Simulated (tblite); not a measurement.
**Run report: C₆H₈BrFSi, geometry relaxation (part 1 of 4)**

- system: C₆H₈BrFSi
- method: GFN2-xTB geometry optimisation, gas phase (tblite 0.8.0)

It belongs to a series of runs on one base structure; here: constitutional isomer.

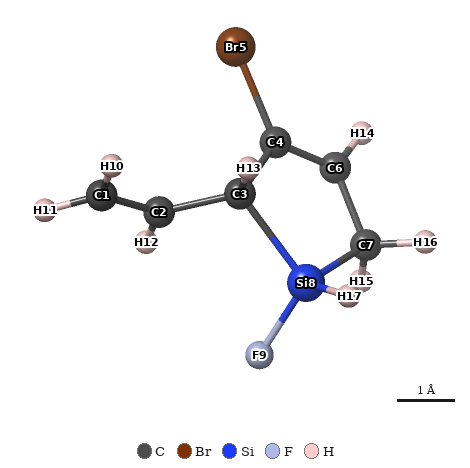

The input geometry (ball-and-stick view, seen at a tilt; atoms are numbered from 1 in the order of the input). Bond lengths as drawn: Br–C 1.85 Å, C–C 1.35 to 1.54 Å, C–H 1.08 to 1.10 Å, C–Si 1.90 to 1.97 Å, F–Si 1.60 Å and H–Si 1.49 Å.

## Results in brief

| quantity | value |
| --- | --- |
| outcome | converged |
| total energy | −747.6907 eV |
| hardware | 1 CPU thread, shared host |
| wall time | 2.4 s |
| peak memory | 0.18 GiB |

## The input
```
{"job": {"kind": "relax", "xc": "GFN2-xTB", "basis": "xTB"}, "charge": 0, "multiplicity": 1}
C      2.786000     0.296500    -0.895600
C      1.697100     0.225400    -0.108400
C      0.297600     0.041200    -0.603000
C     -0.646600     1.189700    -0.209900
Br    -0.267900     2.878200    -0.859200
C     -1.731100     0.923200     0.557300
C     -1.990600    -0.496200     0.985400
Si    -0.602500    -1.525100     0.187900
F      0.320700    -2.172600     1.327900
H      2.693200     0.243000    -1.971500
H      3.766800     0.428600    -0.474700
H      1.842800     0.289000     0.981200
H      0.252900    -0.096200    -1.683500
H     -2.417100     1.702900     0.853400
H     -1.957000    -0.574200     2.081100
H     -2.974200    -0.827800     0.644800
H     -1.077000    -2.513700    -0.823200
```

The first line tells a small driver script what to run in tblite; the rest is the geometry in Å.

Run as:
```bash
OMP_NUM_THREADS=1 python <driver script> task.json out
```

## Output
```
step      E/eV     max force
  0    -747.47642    2.279
  1    -747.57072    1.240
  2    -747.61519    0.441
  3    -747.63319    0.315
  4    -747.64603    0.325
  5    -747.65310    0.240
  6    -747.66221    0.222
  7    -747.66870    0.181
  8    -747.67210    0.189
  9    -747.67525    0.144
 10    -747.67751    0.123
 11    -747.67933    0.092
 12    -747.68079    0.084
 13    -747.68223    0.105
 14    -747.68359    0.086
 15    -747.68465    0.070
 16    -747.68535    0.061
 17    -747.68589    0.061
 18    -747.68636    0.059
 19    -747.68670    0.049
 20    -747.68691    0.042
 21    -747.68709    0.035
 22    -747.68730    0.039
 23    -747.68752    0.045
 24    -747.68770    0.028
 25    -747.68784    0.028
 26    -747.68798    0.034
 27    -747.68815    0.049
 28    -747.68832    0.042
 29    -747.68843    0.019
 30    -747.68849    0.016
 31    -747.68855    0.026
 32    -747.68862    0.030
 33    -747.68868    0.019
 34    -747.68872    0.015
 35    -747.68876    0.021
 36    -747.68882    0.030
 37    -747.68889    0.033
 38    -747.68895    0.020
 39    -747.68898    0.014
 40    -747.68902    0.016
 41    -747.68905    0.021
 42    -747.68909    0.018
 43    -747.68912    0.013
 44    -747.68913    0.013
 45    -747.68916    0.017
 46    -747.68920    0.026
 47    -747.68925    0.028
 48    -747.68931    0.019
 49    -747.68937    0.018
 50    -747.68941    0.016
 51    -747.68947    0.024
 52    -747.68954    0.025
 53    -747.68961    0.020
 54    -747.68965    0.015
 55    -747.68969    0.016
 56    -747.68974    0.020
 57    -747.68979    0.018
 58    -747.68984    0.018
 59    -747.68988    0.017
 60    -747.68992    0.019
 61    -747.68998    0.021
 62    -747.69004    0.021
 63    -747.69011    0.022
 64    -747.69020    0.026
 65    -747.69030    0.027
 66    -747.69040    0.030
 67    -747.69048    0.019
 68    -747.69054    0.016
 69    -747.69058    0.015
 70    -747.69062    0.017
 71    -747.69066    0.015
 72    -747.69068    0.014
 73    -747.69070    0.010
```

## Trajectory as extended XYZ (Å, eV, eV/Å), 48 of the 74 frames kept, from step=0 to step=73
```
17
Properties=species:S:1:pos:R:3:forces:R:3 step=0 energy=-747.47642
C     2.7860    0.2965   -0.8956   -1.3130  -0.0460   0.6310
C     1.6971    0.2254   -0.1084    1.0850   0.1650  -0.4000
C     0.2976    0.0412   -0.6030   -0.8070  -0.4050   0.7140
C    -0.6466    1.1897   -0.2099   -0.8730  -1.8420   1.0200
Br   -0.2679    2.8782   -0.8592    0.2160   0.7600  -0.2520
C    -1.7311    0.9232    0.5573    1.0930   0.1540  -0.8250
C    -1.9906   -0.4962    0.9854    0.2890   0.0140   0.0340
Si   -0.6025   -1.5251    0.1879   -0.1220   0.6110  -0.8610
F     0.3207   -2.1726    1.3279    0.1230  -0.2590   0.0830
H     2.6932    0.2430   -1.9715    0.1070   0.0020   0.1350
H     3.7668    0.4286   -0.4747   -0.0090  -0.0360  -0.0840
H     1.8428    0.2890    0.9812   -0.2970   0.0120  -0.5820
H     0.2529   -0.0962   -1.6835    0.3260   0.3310  -0.1460
H    -2.4171    1.7029    0.8534    0.0100  -0.0380  -0.0100
H    -1.9570   -0.5742    2.0811   -0.1960   0.0730  -0.2240
H    -2.9742   -0.8278    0.6448   -0.0120   0.1960   0.1960
H    -1.0770   -2.5137   -0.8232    0.3790   0.3090   0.5690
17
Properties=species:S:1:pos:R:3:forces:R:3 step=2 energy=-747.61519
C     2.7703    0.2969   -0.8909   -0.1770   0.0320   0.1220
C     1.7044    0.2283   -0.1081   -0.2580  -0.0330  -0.2360
C     0.2808    0.0294   -0.5868    0.1510  -0.2760  -0.0970
C    -0.6515    1.1486   -0.1961    0.1270  -0.0850  -0.0070
Br   -0.2625    2.8950   -0.8645    0.0740  -0.0390   0.0260
C    -1.7223    0.9232    0.5496   -0.0950  -0.2040   0.0860
C    -1.9835   -0.4952    0.9849   -0.0120  -0.0100  -0.0550
Si   -0.6031   -1.5109    0.1684    0.1500   0.0290   0.0460
F     0.3216   -2.1783    1.3267   -0.1750  -0.0120  -0.3100
H     2.6957    0.2430   -1.9658    0.0140  -0.0130   0.0310
H     3.7624    0.4271   -0.4785   -0.1850  -0.0320  -0.1030
H     1.8348    0.2895    0.9654   -0.1550   0.0490  -0.0330
H     0.2620   -0.0856   -1.6845    0.2300   0.3070   0.2170
H    -2.4139    1.6994    0.8516    0.1080  -0.0630  -0.0740
H    -1.9624   -0.5717    2.0752   -0.1050   0.0600  -0.0680
H    -2.9737   -0.8212    0.6508    0.0480   0.1910   0.1600
H    -1.0660   -2.5055   -0.8074    0.2580   0.0990   0.2940
17
Properties=species:S:1:pos:R:3:forces:R:3 step=3 energy=-747.63319
C     2.7664    0.2977   -0.8893   -0.1860   0.0140   0.0200
C     1.6984    0.2280   -0.1110   -0.1130  -0.0520  -0.1030
C     0.2809    0.0220   -0.5858    0.1470  -0.0840  -0.1350
C    -0.6479    1.1401   -0.1952   -0.1520   0.0910   0.1250
Br   -0.2602    2.8971   -0.8649    0.0550  -0.1710   0.0710
C    -1.7249    0.9189    0.5514    0.2600  -0.0910  -0.1530
C    -1.9824   -0.4951    0.9836   -0.0140  -0.0700   0.0010
Si   -0.6002   -1.5079    0.1660    0.0480  -0.0010   0.1330
F     0.3183   -2.1795    1.3204   -0.1010  -0.0500  -0.2210
H     2.6964    0.2428   -1.9638   -0.0070  -0.0180  -0.0020
H     3.7576    0.4262   -0.4812   -0.1220  -0.0070  -0.0360
H     1.8304    0.2906    0.9617   -0.1560   0.0500   0.0020
H     0.2681   -0.0778   -1.6803    0.1950   0.2310   0.0770
H    -2.4109    1.6973    0.8497    0.0480  -0.0070  -0.0460
H    -1.9654   -0.5701    2.0728   -0.0720   0.0400  -0.0140
H    -2.9726   -0.8163    0.6549   -0.0310   0.1290   0.1030
H    -1.0591   -2.5020   -0.7989    0.2020  -0.0020   0.1770
17
Properties=species:S:1:pos:R:3:forces:R:3 step=5 energy=-747.65310
C     2.7543    0.2993   -0.8886    0.0420  -0.0010  -0.1110
C     1.6879    0.2254   -0.1150    0.0170  -0.0390   0.1410
C     0.2837    0.0127   -0.5882   -0.0560   0.1940  -0.0370
C    -0.6443    1.1332   -0.1923   -0.0670   0.1160   0.0300
Br   -0.2545    2.8911   -0.8617    0.0520  -0.1800   0.0760
C    -1.7211    0.9111    0.5499    0.2030   0.0520  -0.1160
C    -1.9806   -0.4982    0.9826   -0.0400  -0.0070   0.0560
Si   -0.5967   -1.5029    0.1675   -0.0930   0.0220   0.0420
F     0.3121   -2.1855    1.3053    0.1050  -0.1620   0.0460
H     2.6964    0.2415   -1.9620   -0.0670  -0.0280  -0.0710
H     3.7461    0.4250   -0.4856   -0.0740   0.0260   0.0350
H     1.8169    0.2943    0.9564   -0.1220   0.0410   0.0630
H     0.2847   -0.0577   -1.6758    0.1070   0.0940  -0.1920
H    -2.4039    1.6931    0.8447    0.0220  -0.0010  -0.0260
H    -1.9722   -0.5662    2.0701   -0.0100   0.0130   0.0800
H    -2.9745   -0.8047    0.6641   -0.1160   0.0280   0.0040
H    -1.0412   -2.4997   -0.7813    0.0960  -0.1680  -0.0190
17
Properties=species:S:1:pos:R:3:forces:R:3 step=6 energy=-747.66221
C     2.7481    0.2999   -0.8899    0.1360  -0.0100  -0.1400
C     1.6849    0.2229   -0.1147   -0.0330  -0.0020   0.1730
C     0.2837    0.0145   -0.5908   -0.0900   0.1440  -0.0330
C    -0.6420    1.1351   -0.1921    0.0230  -0.0010  -0.0220
Br   -0.2505    2.8822   -0.8577    0.0740  -0.0290   0.0250
C    -1.7163    0.9086    0.5477    0.0220   0.0580   0.0090
C    -1.9809   -0.5000    0.9837   -0.0750   0.0840   0.0590
Si   -0.5978   -1.5003    0.1702   -0.0450  -0.0040  -0.0430
F     0.3120   -2.1929    1.2992    0.1320  -0.1540   0.0900
H     2.6944    0.2400   -1.9639   -0.0910  -0.0270  -0.0500
H     3.7386    0.4253   -0.4866   -0.0280   0.0340   0.0460
H     1.8071    0.2973    0.9566   -0.0770   0.0300   0.0760
H     0.2956   -0.0454   -1.6790    0.0520   0.0470  -0.1820
H    -2.3996    1.6908    0.8414    0.0130   0.0050  -0.0140
H    -1.9756   -0.5639    2.0713    0.0120   0.0100   0.0860
H    -2.9787   -0.7984    0.6685   -0.0880   0.0050  -0.0170
H    -1.0300   -2.5036   -0.7737    0.0630  -0.1900  -0.0620
17
Properties=species:S:1:pos:R:3:forces:R:3 step=8 energy=-747.67210
C     2.7426    0.2997   -0.8938    0.0440  -0.0210   0.0130
C     1.6823    0.2207   -0.1111   -0.0460   0.0510   0.0150
C     0.2813    0.0208   -0.5972    0.0100  -0.0760  -0.0490
C    -0.6386    1.1371   -0.1930   -0.0120  -0.0860  -0.0120
Br   -0.2415    2.8721   -0.8523    0.0930   0.1610  -0.0350
C    -1.7110    0.9081    0.5468   -0.0760   0.0340   0.0710
C    -1.9852   -0.4979    0.9875   -0.0270   0.0540   0.0190
Si   -0.5997   -1.4992    0.1722    0.0400  -0.0720  -0.0510
F     0.3170   -2.2079    1.2945    0.0330  -0.0380  -0.0130
H     2.6872    0.2368   -1.9688   -0.0900  -0.0230   0.0190
H     3.7297    0.4274   -0.4855    0.0300   0.0310   0.0150
H     1.7921    0.3023    0.9615   -0.0110   0.0130   0.0300
H     0.3107   -0.0285   -1.6899   -0.0210   0.0070  -0.0360
H    -2.3942    1.6890    0.8370   -0.0280   0.0720   0.0190
H    -1.9791   -0.5605    2.0766    0.0160   0.0160   0.0350
H    -2.9874   -0.7904    0.6731   -0.0060   0.0080  -0.0050
H    -1.0134   -2.5176   -0.7676    0.0520  -0.1300  -0.0350
17
Properties=species:S:1:pos:R:3:forces:R:3 step=9 energy=-747.67525
C     2.7417    0.2990   -0.8945   -0.0410  -0.0160   0.0850
C     1.6809    0.2215   -0.1095   -0.0070   0.0470  -0.0550
C     0.2806    0.0213   -0.6008    0.0320  -0.1090  -0.0290
C    -0.6384    1.1354   -0.1934   -0.0340  -0.0240  -0.0200
Br   -0.2357    2.8733   -0.8514    0.0740   0.1220  -0.0180
C    -1.7108    0.9092    0.5481   -0.0410   0.0240   0.0380
C    -1.9875   -0.4956    0.9895    0.0260  -0.0210  -0.0060
Si   -0.5994   -1.5010    0.1714    0.0220  -0.0740  -0.0210
F     0.3200   -2.2143    1.2929   -0.0150   0.0120  -0.0640
H     2.6820    0.2350   -1.9701   -0.0700  -0.0210   0.0580
H     3.7278    0.4291   -0.4845    0.0330   0.0250  -0.0080
H     1.7868    0.3044    0.9643    0.0010   0.0110  -0.0110
H     0.3151   -0.0228   -1.6951   -0.0390  -0.0090   0.0200
H    -2.3933    1.6906    0.8361   -0.0340   0.0890   0.0300
H    -1.9797   -0.5590    2.0797    0.0110   0.0180  -0.0030
H    -2.9907   -0.7877    0.6743    0.0280   0.0140   0.0100
H    -1.0064   -2.5265   -0.7669    0.0540  -0.0870  -0.0050
17
Properties=species:S:1:pos:R:3:forces:R:3 step=11 energy=-747.67933
C     2.7398    0.2974   -0.8922   -0.0570   0.0080   0.0720
C     1.6777    0.2246   -0.1085   -0.0010  -0.0050  -0.0330
C     0.2801    0.0172   -0.6060   -0.0230  -0.0050   0.0240
C    -0.6400    1.1324   -0.1952   -0.0260   0.0680  -0.0340
Br   -0.2244    2.8803   -0.8507    0.0260  -0.0280   0.0340
C    -1.7117    0.9123    0.5510    0.0290   0.0180  -0.0320
C    -1.9884   -0.4941    0.9916    0.0660  -0.0430  -0.0340
Si   -0.5988   -1.5067    0.1687   -0.0370  -0.0190  -0.0100
F     0.3233   -2.2221    1.2876   -0.0280   0.0330  -0.0670
H     2.6716    0.2315   -1.9679   -0.0260  -0.0220   0.0780
H     3.7266    0.4327   -0.4839    0.0070   0.0170  -0.0280
H     1.7797    0.3078    0.9665   -0.0020   0.0150  -0.0400
H     0.3184   -0.0164   -1.7009   -0.0500  -0.0450   0.0470
H    -2.3936    1.6973    0.8367    0.0100   0.0360   0.0270
H    -1.9798   -0.5561    2.0830    0.0160   0.0050  -0.0450
H    -2.9932   -0.7835    0.6765    0.0520   0.0070   0.0190
H    -0.9943   -2.5427   -0.7661    0.0450  -0.0400   0.0220
17
Properties=species:S:1:pos:R:3:forces:R:3 step=12 energy=-747.68079
C     2.7385    0.2971   -0.8899   -0.0230   0.0170   0.0270
C     1.6758    0.2257   -0.1085   -0.0230  -0.0260   0.0130
C     0.2793    0.0152   -0.6072   -0.0520   0.0520   0.0350
C    -0.6410    1.1325   -0.1968   -0.0070   0.0690  -0.0280
Br   -0.2195    2.8828   -0.8499    0.0120  -0.0700   0.0450
C    -1.7118    0.9140    0.5516    0.0340   0.0140  -0.0430
C    -1.9870   -0.4944    0.9915    0.0480   0.0000  -0.0340
Si   -0.5994   -1.5094    0.1671   -0.0460   0.0160  -0.0230
F     0.3238   -2.2239    1.2839   -0.0100   0.0210  -0.0400
H     2.6670    0.2296   -1.9648   -0.0100  -0.0230   0.0530
H     3.7264    0.4345   -0.4844   -0.0080   0.0140  -0.0220
H     1.7773    0.3094    0.9660   -0.0090   0.0180  -0.0210
H     0.3180   -0.0155   -1.7017   -0.0480  -0.0570   0.0350
H    -2.3936    1.7008    0.8377    0.0380  -0.0080   0.0190
H    -1.9794   -0.5549    2.0830    0.0260  -0.0030  -0.0460
H    -2.9926   -0.7818    0.6777    0.0450  -0.0030   0.0120
H    -0.9888   -2.5497   -0.7653    0.0340  -0.0330   0.0190
17
Properties=species:S:1:pos:R:3:forces:R:3 step=14 energy=-747.68359
C     2.7347    0.2974   -0.8842    0.0170   0.0160  -0.0440
C     1.6704    0.2264   -0.1075   -0.0430  -0.0270   0.0690
C     0.2748    0.0145   -0.6077   -0.0430   0.0630   0.0150
C    -0.6430    1.1362   -0.2013    0.0280   0.0050   0.0060
Br   -0.2094    2.8839   -0.8456    0.0070  -0.0450   0.0270
C    -1.7108    0.9178    0.5506    0.0050   0.0020  -0.0210
C    -1.9824   -0.4938    0.9892   -0.0180   0.0760  -0.0200
Si   -0.6026   -1.5132    0.1624   -0.0080   0.0530  -0.0410
F     0.3244   -2.2263    1.2749    0.0170   0.0040   0.0070
H     2.6578    0.2245   -1.9566    0.0120  -0.0230  -0.0260
H     3.7254    0.4387   -0.4865   -0.0340   0.0090   0.0070
H     1.7720    0.3136    0.9650   -0.0280   0.0210   0.0460
H     0.3144   -0.0172   -1.7013   -0.0360  -0.0570  -0.0020
H    -2.3909    1.7065    0.8408    0.0560  -0.0550   0.0120
H    -1.9766   -0.5529    2.0804    0.0520  -0.0100  -0.0270
H    -2.9890   -0.7790    0.6805    0.0070  -0.0170  -0.0150
H    -0.9764   -2.5651   -0.7628    0.0100  -0.0150   0.0070
17
Properties=species:S:1:pos:R:3:forces:R:3 step=16 energy=-747.68535
C     2.7309    0.2984   -0.8815   -0.0190  -0.0040  -0.0210
C     1.6660    0.2254   -0.1046   -0.0010   0.0090   0.0190
C     0.2704    0.0170   -0.6077    0.0250  -0.0250  -0.0140
C    -0.6429    1.1398   -0.2038    0.0250  -0.0300   0.0240
Br   -0.2023    2.8818   -0.8412    0.0180   0.0340  -0.0030
C    -1.7094    0.9202    0.5485   -0.0100  -0.0060   0.0050
C    -1.9803   -0.4900    0.9864   -0.0270   0.0110  -0.0120
Si   -0.6050   -1.5130    0.1577    0.0240   0.0160  -0.0090
F     0.3253   -2.2270    1.2687    0.0050   0.0200   0.0020
H     2.6527    0.2198   -1.9531    0.0120  -0.0160  -0.0420
H     3.7226    0.4420   -0.4874   -0.0410   0.0060   0.0210
H     1.7667    0.3177    0.9674   -0.0340   0.0150   0.0480
H     0.3099   -0.0217   -1.7008   -0.0160  -0.0280  -0.0130
H    -2.3861    1.7074    0.8437    0.0110  -0.0070   0.0220
H    -1.9714   -0.5521    2.0769    0.0540  -0.0010  -0.0090
H    -2.9864   -0.7781    0.6814   -0.0240  -0.0080  -0.0250
H    -0.9677   -2.5757   -0.7606   -0.0020   0.0140   0.0070
```

Hardware used: one thread of Intel Xeon at 2.5 GHz. The machine was shared with other jobs.
